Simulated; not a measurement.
Consider C3N (honeycomb, ordered).

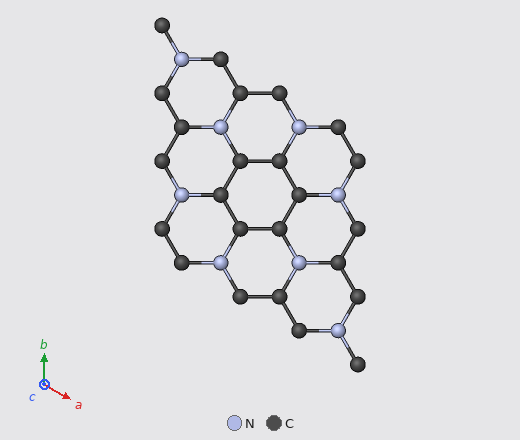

The structure (nitrogen light blue, carbon dark grey). 2×2×1 cells are drawn.

The cell holds 8 atoms: 2 N and 6 C. Its edges and angles: a = 4.859 Å, b = 4.859 Å, c = 23.200 Å, α = 90.0°, β = 90.0°, γ = 120.0°. Vacuum lies along c.

```
N C
1.0
     4.85944    0.00000    0.00000
    -2.42972    4.20840    0.00000
     0.00000    0.00000   23.20000
N C
2 6
Direct
  0.33333 0.66667 0.50000
  0.66667 0.33333 0.50000
  0.16665 0.33330 0.50000
  0.33330 0.16665 0.50000
  0.16665 0.83335 0.50000
  0.83335 0.16665 0.50000
  0.66670 0.83335 0.50000
  0.83335 0.66670 0.50000
```

The structure was relaxed with PBE. The runs that relaxed it are not among those shown.

Gaps computed with an electronic-structure code without a self-energy: PBE 0.40 eV and HSE06 1.07 eV.

Estimate the G0W0@PBE gap with 3×3×1 mesh, 325 empty bands, screening to 45 eV, PAW set soft_1 files.

About 1.10 eV: on its mesh the run moves the gap from 0.61 eV by +0.49 eV. Among the scalar-relativistic levels given, HSE06 is nearest (−0.03 eV). Bands and cutoff are finite, so the gap is not at the basis limit. The miss can reach some tenths of an eV and take either sign; the mesh is an error of its own. The mesh in the plane is coarse for a sheet; gap and any exciton binding can still move on denser ones.

What the underlying runs cost (C3N, 8 atoms, cutoff 420 eV), all on 4 threads of Arm Neoverse V1, shared host:

| run | level | k-mesh | empty bands | screening cutoff | frequencies | wall time |
| --- | --- | --- | --- | --- | --- | --- |
| SCF and bands | PBE | 6×6×1 | – | – | – | 6.4 s |
| G0W0 | PBE | 3×3×1 | 325 | 45 eV | contour deformation | 29 s |
| SCF and bands | HSE06 | 3×3×1 | – | – | – | 51 s |

[Paths, hosts, dates, memory and timing lines, banners, echoed tables and standing remarks are left out of the program output.]

[Logs are printed without paths, hosts, clocks, repeated set-up lines and the standing remarks that a program may print on its own settings, such as how far it seeks lower states.]

[Runs of the session that timed out or met a known fault of the program may be left out.]

[Cells called generated may have been cut or substituted from an entry of the Crystallography Open Database or the Materials Project.]

[Hosts, paths, dates, database ids (printed as entryN), source tags and the programs' standing remarks are cut or masked in the printed files.]
